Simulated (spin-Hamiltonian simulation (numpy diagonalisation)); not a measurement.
# Magnetic moment of low-spin Co²⁺ against temperature and field

Computed from a spin Hamiltonian for low-spin Co²⁺ in a powder, as isolated centres without exchange between them. Spin S = 1/2; g⊥ = 2.3437 and g∥ = 2.0355. χ is taken as moment over field at 0.5 T.

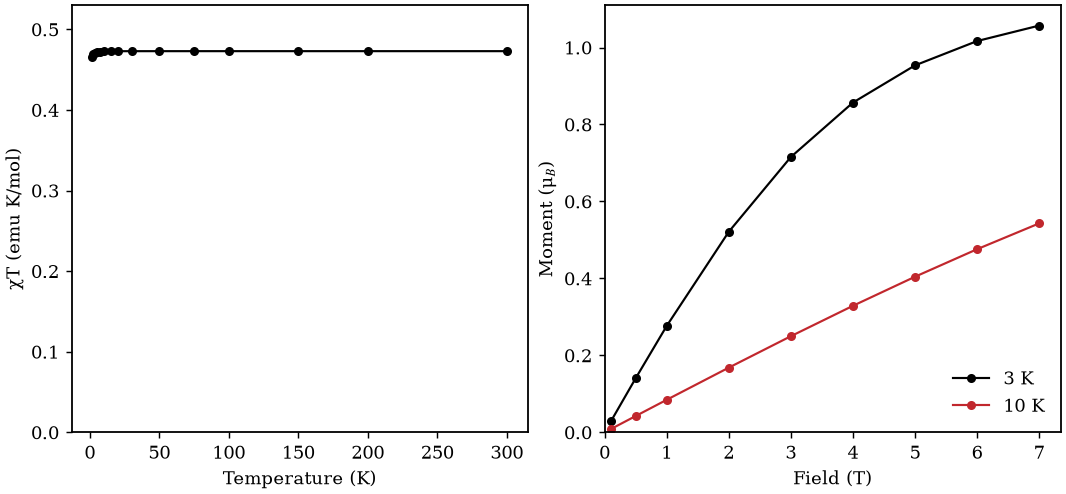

At 300 K χT is 0.473 emu K/mol, an effective moment of 1.94 μ_B. Free spins with S = 1/2 and these g values give the same: N_A μ_B² g² S(S + 1)/3k_B = 0.473. On cooling to 1.8 K it falls by 1.4 %. The field of 0.5 T used here begins to saturate the spins at such temperatures, which accounts for it. At 3 K and 7 T the moment is 1.06 μ_B, short of g S = 1.12 μ_B, as the temperature still disorders the spins.
